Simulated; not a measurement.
# States layer by layer in WGe₂N₄ monolayer

The density of states of WGe₂N₄ monolayer, projected onto the atoms of each layer (PBE-D3(BJ), 18 × 18 k-points in the plane). Symbols along the top name the layers, the dashed line is the valence edge. The brightest or darkest 1 % of values share one colour.

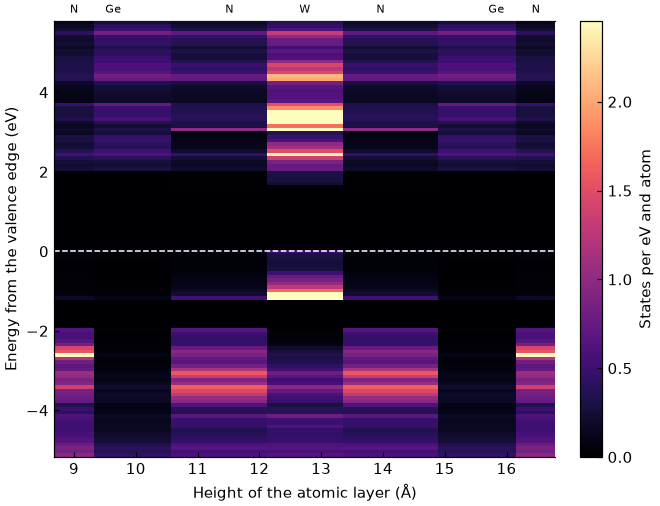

On this mesh of k-points the gap is 1.61 eV, and no layer has states in it. In the top 1 eV of the valence band the W layer at 12.7 Å has the most states per atom (0.66 per eV), in the lowest 1 eV of the conduction band the W layer at 12.7 Å (0.82). Spin–orbit coupling is left out. Whether such a sheet can be made isn't tested here.

Values given without a source come from calculations.

Run time: 24 s on 2 threads of Arm Neoverse V2, shared host (SCF, bands and DOS, PBE-D3(BJ), Ge2WN4, 7 atoms, k-mesh 18×18×1, cutoff 420 eV).
